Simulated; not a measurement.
# CH$_{3}$F$_{3}$Si (charge +1): geometry relaxation

The run: geometry relaxation of CH$_{3}$F$_{3}$Si, charge +1, multiplicity 2. Method and program: HF/STO-3G, UHF.

The geometry was optimised with HF/STO-3G. Figures and captions count atoms from 1; the log counts them from 0 in places.

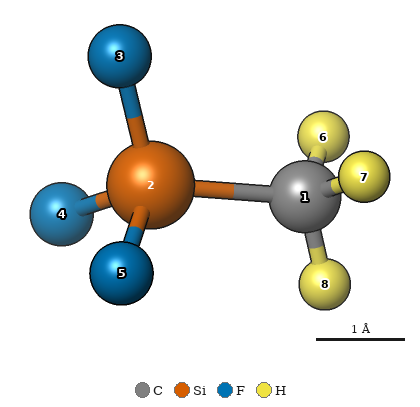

The structure as given in the input (ball-and-stick view, seen at a tilt; atoms are numbered from 1 in the order of the input).

Input file:
```yaml
crystal:
  periodic: [false, false, false]
  atoms:
    - {symbol: C, position_ang: [-0.812269, -0.184212, 0.528596]}
    - {symbol: Si, position_ang: [0.708949, 0.142807, -0.460443]}
    - {symbol: F, position_ang: [1.995497, -0.552530, 0.179804]}
    - {symbol: F, position_ang: [0.577041, -0.406475, -1.953595]}
    - {symbol: F, position_ang: [1.026416, 1.703887, -0.564647]}
    - {symbol: H, position_ang: [-1.017402, -1.244367, 0.590678]}
    - {symbol: H, position_ang: [-0.710134, 0.191006, 1.537874]}
    - {symbol: H, position_ang: [-1.676098, 0.292884, 0.085832]}
basis:
  gaussian:
    orbitals: STO-3G
hamiltonian:
  xc: hf
magnetization:
  spin_polarized: true
  initial_magnetization: 1
relax: {}
total_charge: 1
```

Launch command:
```bash
dft run run.yaml --threads 1 --pin off --max-ram 3480MiB --events-out events.jsonl --progress --plain --runs-dir runs
```

What the program printed:
```
The last accepted step is kept in runs//last_step.txt (removed where the run ends without a failure and the disk answers)
Functional definition: HF
  name "HF"
  exchange = exact_x
  correlation = 0
463 factors; integrals over basis functions are off by at most 7.6e-6 eV
mean field evaluation 1: about -16826.3686 eV, gradient 2.7e1 eV
mean field evaluation 2: about -16826.4346 eV, gradient 2.7e1 eV
mean field evaluation 4: about -16832.9606 eV, gradient 2.2e0 eV
mean field evaluation 8: about -16833.0741 eV, gradient 4.6e-3 eV
mean field evaluation 16: about -16833.0704 eV, gradient 1.0e-3 eV
mean field evaluation 32: about -16833.8664 eV, gradient 1.2e-5 eV
mean field evaluation 64: about -16833.7327 eV, gradient 3.1e-2 eV
mean field evaluation 96: about -16832.5131 eV, gradient 1.6e0 eV
mean field evaluation 128: about -16832.4723 eV, gradient 1.4e0 eV
mean field evaluation 160: about -16833.8571 eV, gradient 4.4e-1 eV
mean field evaluation 192: about -16833.0704 eV, gradient 1.0e-3 eV
mean field evaluation 224: about -16833.7971 eV, gradient 3.9e-1 eV
mean field evaluation 256: about -16833.4095 eV, gradient 1.3e0 eV
mean field evaluation 288: about -16832.6421 eV, gradient 3.9e-1 eV
mean field evaluation 320: about -16832.6933 eV, gradient 1.4e0 eV
mean field -16833.86643753 eV, -618.6331811746 hartree, gradient 1.8e-6 eV, S^2 0.753717; 8 other end points of the search recorded, 0 dependent functions left out
the calculation of the forces begins
reference -16833.86643753 eV, -618.6331811746 hartree; 25, 24 occupied and 7, 8 virtual orbitals, 463 factors
relax step   1: F+E_penalty+E_count = -16833.86643753 eV  Δ(F+E_penalty+E_count) = +0.000e0 eV  max|allowed force component| = 8.221e0 eV/Å  Δτ_max = 0.0000 Å  (618 SCF iters, accepted)
these checks for a lower state are left out or cut short: starts, cluster_reference, orbital_swaps, neighbouring_geometries, increment
463 factors; integrals over basis functions are off by at most 8.8e-6 eV
mean field -16834.71195173 eV, -618.6642532484 hartree, gradient 2.5e-7 eV, S^2 0.751927; 0 other end points of the search recorded, 0 dependent functions left out
the calculation of the forces begins
reference -16834.71195173 eV, -618.6642532484 hartree; 25, 24 occupied and 7, 8 virtual orbitals, 463 factors
relax step   2: F+E_penalty+E_count = -16834.71195173 eV  Δ(F+E_penalty+E_count) = -8.455e-1 eV  max|allowed force component| = 4.842e0 eV/Å  Δτ_max = 0.1073 Å  (76 SCF iters, accepted)
these checks for a lower state are left out or cut short: starts, cluster_reference, orbital_swaps, neighbouring_geometries, increment
463 factors; integrals over basis functions are off by at most 1.6e-5 eV
mean field -16835.37681045 eV, -618.6886863557 hartree, gradient 7.9e-8 eV, S^2 0.751347; 0 other end points of the search recorded, 0 dependent functions left out
the calculation of the forces begins
reference -16835.37681045 eV, -618.6886863557 hartree; 25, 24 occupied and 7, 8 virtual orbitals, 463 factors
relax step   3: F+E_penalty+E_count = -16835.37681045 eV  Δ(F+E_penalty+E_count) = -6.649e-1 eV  max|allowed force component| = 1.036e0 eV/Å  Δτ_max = 0.1950 Å  (79 SCF iters, accepted)
these checks for a lower state are left out or cut short: starts, cluster_reference, orbital_swaps, neighbouring_geometries, increment
463 factors; integrals over basis functions are off by at most 1.0e-5 eV
mean field evaluation 352: about -16835.4709 eV, gradient 1.6e-1 eV
mean field -16835.47110837 eV, -618.6921517403 hartree, gradient 3.5e-8 eV, S^2 0.751323; 0 other end points of the search recorded, 0 dependent functions left out
the calculation of the forces begins
reference -16835.47110837 eV, -618.6921517403 hartree; 25, 24 occupied and 7, 8 virtual orbitals, 463 factors
relax step   4: F+E_penalty+E_count = -16835.47110837 eV  Δ(F+E_penalty+E_count) = -9.430e-2 eV  max|allowed force component| = 2.148e-1 eV/Å  Δτ_max = 0.0893 Å  (86 SCF iters, accepted)
these checks for a lower state are left out or cut short: starts, cluster_reference, orbital_swaps, neighbouring_geometries, increment
463 factors; integrals over basis functions are off by at most 8.4e-6 eV
mean field -16835.48132953 eV, -618.6925273610 hartree, gradient 2.2e-8 eV, S^2 0.751290; 0 other end points of the search recorded, 0 dependent functions left out
the calculation of the forces begins
reference -16835.48132953 eV, -618.6925273610 hartree; 25, 24 occupied and 7, 8 virtual orbitals, 463 factors
relax step   5: F+E_penalty+E_count = -16835.48132953 eV  Δ(F+E_penalty+E_count) = -1.022e-2 eV  max|allowed force component| = 8.023e-2 eV/Å  Δτ_max = 0.0484 Å  (86 SCF iters, accepted)
these checks for a lower state are left out or cut short: starts, cluster_reference, orbital_swaps, neighbouring_geometries, increment
463 factors; integrals over basis functions are off by at most 7.9e-6 eV
mean field -16835.48266316 eV, -618.6925763713 hartree, gradient 1.4e-8 eV, S^2 0.751309; 0 other end points of the search recorded, 0 dependent functions left out
the calculation of the forces begins
reference -16835.48266316 eV, -618.6925763713 hartree; 25, 24 occupied and 7, 8 virtual orbitals, 463 factors
relax step   6: F+E_penalty+E_count = -16835.48266316 eV  Δ(F+E_penalty+E_count) = -1.334e-3 eV  max|allowed force component| = 7.155e-2 eV/Å  Δτ_max = 0.0398 Å  (81 SCF iters, accepted)
these checks for a lower state are left out or cut short: starts, cluster_reference, orbital_swaps, neighbouring_geometries, increment
463 factors; integrals over basis functions are off by at most 7.9e-6 eV
mean field -16835.48332614 eV, -618.6926007352 hartree, gradient 7.4e-6 eV, S^2 0.751303; 0 other end points of the search recorded, 0 dependent functions left out
the calculation of the forces begins
reference -16835.48332614 eV, -618.6926007352 hartree; 25, 24 occupied and 7, 8 virtual orbitals, 463 factors
relax step   7: F+E_penalty+E_count = -16835.48332614 eV  Δ(F+E_penalty+E_count) = -6.630e-4 eV  max|allowed force component| = 4.344e-2 eV/Å  Δτ_max = 0.0096 Å  (44 SCF iters, accepted)
these checks for a lower state are left out or cut short: starts, cluster_reference, orbital_swaps, neighbouring_geometries, increment
463 factors; integrals over basis functions are off by at most 7.9e-6 eV
mean field evaluation 384: about -16835.3788 eV, gradient 6.3e-1 eV
mean field -16835.48010459 eV, -618.6924823453 hartree, gradient 1.3e-8 eV, S^2 0.751292; 0 other end points of the search recorded, 0 dependent functions left out
the calculation of the forces begins
reference -16835.48010459 eV, -618.6924823453 hartree; 25, 24 occupied and 7, 8 virtual orbitals, 463 factors
relax step   8: F+E_penalty+E_count = -16835.48010459 eV  Δ(F+E_penalty+E_count) = +3.222e-3 eV  max|allowed force component| = 4.349e-1 eV/Å  Δτ_max = 0.0102 Å  (81 SCF iters, rejected (line search))
these checks for a lower state are left out or cut short: starts, cluster_reference, orbital_swaps, neighbouring_geometries, increment
463 factors; integrals over basis functions are off by at most 7.9e-6 eV
mean field -16835.48347882 eV, -618.6926063462 hartree, gradient 1.6e-8 eV, S^2 0.751303; 0 other end points of the search recorded, 0 dependent functions left out
the calculation of the forces begins
reference -16835.48347882 eV, -618.6926063462 hartree; 25, 24 occupied and 7, 8 virtual orbitals, 463 factors
relax step   9: F+E_penalty+E_count = -16835.48347882 eV  Δ(F+E_penalty+E_count) = -1.527e-4 eV  max|allowed force component| = 8.969e-3 eV/Å  Δτ_max = 0.0041 Å  (79 SCF iters, accepted)
463 factors; integrals over basis functions are off by at most 7.9e-6 eV
mean field evaluation 416: about -16835.4433 eV, gradient 4.4e-1 eV
mean field evaluation 448: about -16834.3436 eV, gradient 4.4e-2 eV
mean field evaluation 480: about -16835.4447 eV, gradient 4.2e-1 eV
mean field evaluation 512: about -16822.1748 eV, gradient 1.3e1 eV
mean field evaluation 544: about -16824.7321 eV, gradient 3.5e0 eV
mean field evaluation 576: about -16835.4835 eV, gradient 8.0e-6 eV
```

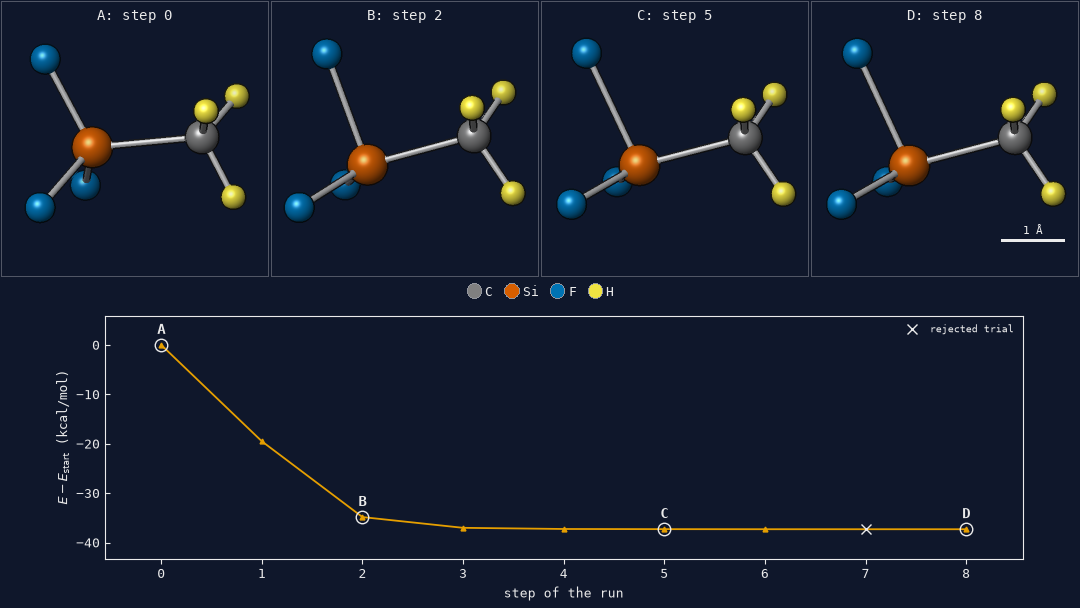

Frames of the relaxation (ball-and-stick view, seen at a tilt) above the curves, on which the letters mark them (the first geometry is step 0 here and step 1 in the log).

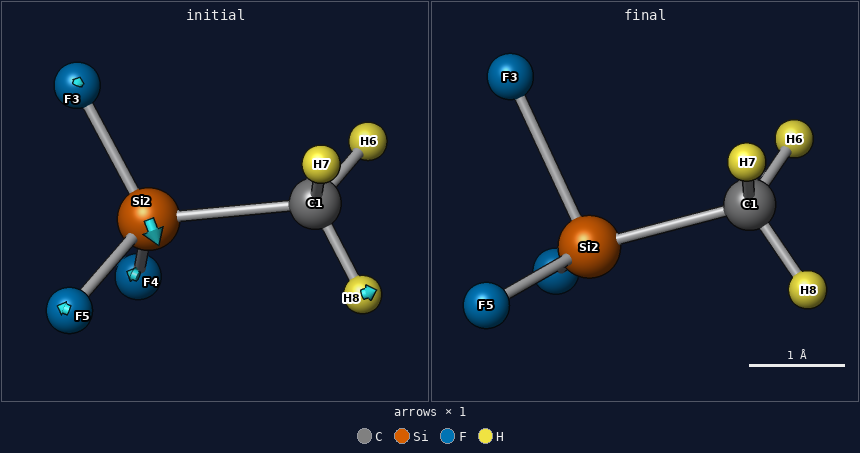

Before (left) and after (right) the relaxation, at one scale (ball-and-stick view, seen at a tilt). The teal arrows give the displacements, at true length. The energy falls by 37.3 kcal/mol in 8 geometry steps. The largest force component goes from 8.2 to 0.009 eV/Å. The line search rejected the trial step at point 7 (counted from 0) and went back. The largest move after the best rigid fit is that of Si2, 0.31 Å. By element the largest moves are Si 0.31 Å, H 0.17 Å, F 0.15 Å, C 0.05 Å. Distances before and after: Si2–F3 1.596 → 1.975 Å, Si2–F4 1.596 → 1.572 Å, C1–Si2 1.844 → 1.836 Å. Among the angles that change: F3–Si2–F4 107.0° → 93.5°, C1–Si2–F3 111.9° → 99.5°, C1–Si2–F4 111.9° → 122.8°. (Atoms are counted from 1 in the order of the input.)

```
mean field -16835.48347882 eV, -618.6926063462 hartree, gradient 9.3e-6 eV, S^2 0.751303; 4 other end points of the search recorded, 0 dependent functions left out
the calculation of the forces begins
reference -16835.48347882 eV, -618.6926063462 hartree; 25, 24 occupied and 7, 8 virtual orbitals, 463 factors
Total energy: -16835.48347882 eV, -618.6926063462 hartree
Atom 0 at    -0.860709    -0.183588     0.543328 Å, force     0.002956    -0.005429     0.007337 eV/Å
Atom 1 at     0.482762     0.292396    -0.614477 Å, force     0.000385    -0.002465     0.003353 eV/Å
Atom 2 at     2.004080    -0.610335     0.264396 Å, force    -0.007176     0.006298    -0.007249 eV/Å
Atom 3 at     0.719051    -0.434240    -1.988456 Å, force     0.003210     0.003046     0.007924 eV/Å
Atom 4 at     1.174566     1.703752    -0.580964 Å, force     0.000695    -0.008969     0.000008 eV/Å
Atom 5 at    -0.970906    -1.262041     0.580714 Å, force     0.002724     0.007423    -0.002968 eV/Å
Atom 6 at    -0.659538     0.193348     1.540352 Å, force     0.000906    -0.000716    -0.008381 eV/Å
Atom 7 at    -1.797306     0.243708     0.199206 Å, force    -0.003700     0.000811    -0.000024 eV/Å
Dipole moment:    -0.180828    -0.207353     0.373510 e Å
```

Trajectory as extended XYZ (Å, eV, eV/Å), 9 frames, from step=1 to step=9:
```
8
Properties=species:S:1:pos:R:3:forces:R:3 step=1 energy=-16833.86644
C    -0.8123   -0.1842    0.5286    0.4307  -0.9491   1.3018
Si    0.7089    0.1428   -0.4604   -8.2212   4.9535  -4.8664
F     1.9955   -0.5525    0.1798    6.0547  -3.3192   3.0843
F     0.5770   -0.4065   -1.9536    0.8211  -0.3265   0.5055
F     1.0264    1.7039   -0.5646    0.7690  -0.5713   0.3443
H    -1.0174   -1.2444    0.5907   -0.0641  -0.1598  -0.0294
H    -0.7101    0.1910    1.5379   -0.0093   0.1006   0.1427
H    -1.6761    0.2929    0.0858    0.2192   0.2718  -0.4828
8
Properties=species:S:1:pos:R:3:forces:R:3 step=2 energy=-16834.71195
C    -0.8124   -0.2092    0.5665    0.4360  -0.0670  -0.0392
Si    0.6350    0.1959   -0.5172   -4.8419   2.9817  -2.9635
F     1.9426   -0.5688    0.2217    3.7132  -2.0721   1.9468
F     0.6238   -0.3997   -1.9984    0.4535  -0.0899   0.7384
F     1.0768    1.7279   -0.5981    0.3116  -0.7564   0.2998
H    -1.0193   -1.2733    0.6147    0.0397   0.0453  -0.0823
H    -0.7082    0.1804    1.5739    0.0403   0.0460  -0.0821
H    -1.6462    0.2897    0.0810   -0.1525  -0.0877   0.1821
8
Properties=species:S:1:pos:R:3:forces:R:3 step=3 energy=-16835.37681
C    -0.8345   -0.1973    0.5557   -0.5959   0.3945  -0.4040
Si    0.5138    0.2887   -0.6190   -0.5576   0.8007  -1.0355
F     1.8617   -0.6248    0.3327    0.8123  -0.3396   0.2531
F     0.7294   -0.3992   -2.0433   -0.0827   0.2070   0.9067
F     1.1844    1.7373   -0.6371   -0.3093  -0.8568   0.2067
H    -0.9441   -1.2804    0.5931    0.0298   0.2025  -0.0414
H    -0.6312    0.1806    1.5568   -0.0233  -0.0428  -0.2044
H    -1.7875    0.2381    0.2050    0.7267  -0.3655   0.3188
8
Properties=species:S:1:pos:R:3:forces:R:3 step=4 energy=-16835.47111
C    -0.8551   -0.1865    0.5459   -0.0044   0.0698  -0.1038
Si    0.4904    0.2944   -0.6200   -0.2148   0.1581  -0.1705
F     1.9483   -0.6290    0.3111    0.1316   0.0006  -0.0436
F     0.7274   -0.4057   -2.0113   -0.0169  -0.0764   0.1811
F     1.1784    1.7116   -0.6176   -0.0282  -0.1295   0.1462
H    -0.9532   -1.2677    0.5800   -0.0153   0.0693   0.0175
H    -0.6410    0.1905    1.5418   -0.0376  -0.0356  -0.0517
H    -1.8032    0.2353    0.2143    0.1857  -0.0563   0.0247
8
Properties=species:S:1:pos:R:3:forces:R:3 step=5 energy=-16835.48133
C    -0.8600   -0.1850    0.5453    0.0548   0.0080  -0.0301
Si    0.4763    0.2975   -0.6201    0.0633  -0.0450   0.0478
F     1.9821   -0.6153    0.2793    0.0104   0.0154  -0.0268
F     0.7293   -0.4209   -1.9939   -0.0426  -0.0777  -0.0297
F     1.1813    1.7010   -0.5972   -0.0119   0.0661   0.0650
H    -0.9651   -1.2638    0.5825    0.0010  -0.0036  -0.0177
H    -0.6537    0.1904    1.5416    0.0053   0.0169  -0.0043
H    -1.7981    0.2392    0.2066   -0.0802   0.0199  -0.0041
8
Properties=species:S:1:pos:R:3:forces:R:3 step=6 energy=-16835.48266
C    -0.8645   -0.1830    0.5437    0.0472  -0.0429   0.0497
Si    0.4834    0.2885   -0.6089    0.0182   0.0432  -0.0716
F     2.0163   -0.6098    0.2598   -0.0399   0.0121  -0.0055
F     0.7208   -0.4293   -1.9863   -0.0054  -0.0511  -0.0096
F     1.1743    1.6996   -0.5849    0.0115   0.0282   0.0425
H    -0.9747   -1.2611    0.5808   -0.0084  -0.0128   0.0091
H    -0.6633    0.1938    1.5403   -0.0060  -0.0011   0.0167
H    -1.8004    0.2442    0.1997   -0.0173   0.0244  -0.0313
8
Properties=species:S:1:pos:R:3:forces:R:3 step=7 energy=-16835.48333
C    -0.8624   -0.1839    0.5443    0.0023  -0.0041   0.0055
Si    0.4815    0.2914   -0.6125    0.0434   0.0183  -0.0418
F     2.0070   -0.6092    0.2619   -0.0116   0.0021   0.0006
F     0.7220   -0.4314   -1.9877   -0.0161  -0.0183   0.0090
F     1.1763    1.7013   -0.5838   -0.0115   0.0031   0.0231
H    -0.9726   -1.2622    0.5812   -0.0002  -0.0025   0.0024
H    -0.6611    0.1933    1.5410    0.0001  -0.0012   0.0032
H    -1.7986    0.2438    0.1997   -0.0065   0.0026  -0.0020
8
Properties=species:S:1:pos:R:3:forces:R:3 step=8 energy=-16835.48010 accepted=F
C    -0.8604   -0.1830    0.5424    0.1116   0.0518  -0.1145
Si    0.4848    0.2955   -0.6199   -0.3175  -0.2209   0.4349
F     2.0045   -0.6105    0.2646   -0.0115   0.0131  -0.0162
F     0.7150   -0.4372   -1.9830    0.0793  -0.1082  -0.2909
F     1.1706    1.7011   -0.5753    0.1615   0.2759  -0.0389
H    -0.9686   -1.2611    0.5788   -0.0046  -0.0208   0.0001
H    -0.6573    0.1940    1.5383    0.0016   0.0086   0.0195
H    -1.7966    0.2443    0.1982   -0.0203   0.0005   0.0059
8
Properties=species:S:1:pos:R:3:forces:R:3 step=9 energy=-16835.48348
C    -0.8607   -0.1836    0.5433    0.0030  -0.0054   0.0073
Si    0.4828    0.2924   -0.6145    0.0004  -0.0025   0.0034
F     2.0041   -0.6103    0.2644   -0.0072   0.0063  -0.0073
F     0.7191   -0.4342   -1.9885    0.0032   0.0030   0.0079
F     1.1746    1.7038   -0.5810    0.0007  -0.0090   0.0000
H    -0.9709   -1.2620    0.5807    0.0027   0.0074  -0.0030
H    -0.6595    0.1933    1.5404    0.0009  -0.0007  -0.0084
H    -1.7973    0.2437    0.1992   -0.0037   0.0008   0.0000
```

Key numbers:

| quantity | value |
| --- | --- |
| outcome | converged |
| total energy | −618.692606 hartree |
| basis functions | 32 |
| largest force | 0.012 eV/Å |
| ⟨S²⟩ | 0.751 |
| SCF solution under orbital rotations | stable |
| hardware | 1 thread of Intel Xeon (Sapphire Rapids), 64 GiB of memory available, shared host |
| wall time | 10 s |
| peak memory | 0.12 GiB |
